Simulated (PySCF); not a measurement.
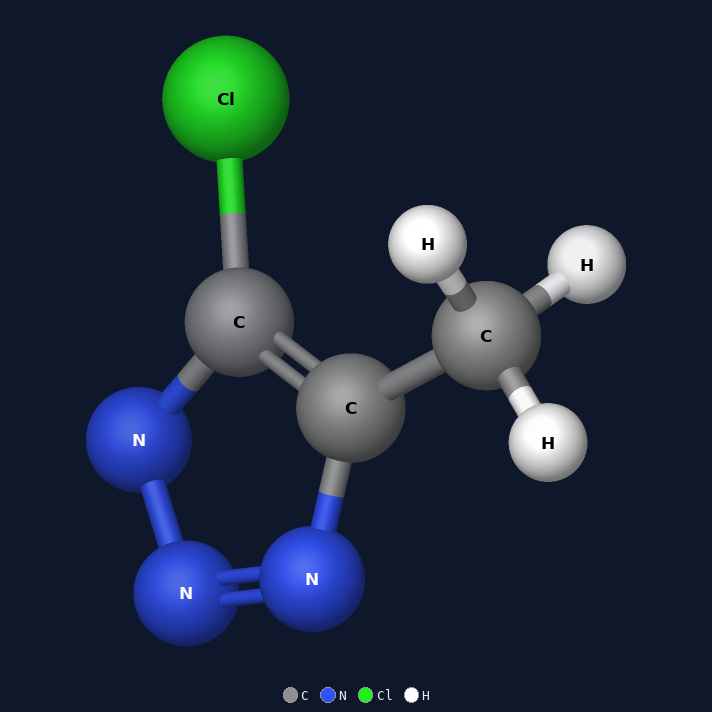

Charge −1, singlet. The computed structure is the end point of a GFN2-xTB optimisation. No frequency run is at hand to confirm it as a minimum. Method: PBE0/def2-SVPD, gas phase (PySCF 2.14.0).

What does the calculation give?

The species is C3H3ClN3(-) (`Cc1nn[n-]c1Cl`).
- HOMO energy (Kohn–Sham orbital): −1.75 eV
- mean static polarisability: 74.9 bohr³

Run time: the TDDFT PBE0/def2-SVPD run behind this (10 atoms in its input) took 37 s on one thread of Arm Neoverse N1, with a peak memory of 0.7 GiB. The host was shared, so the time is rough.
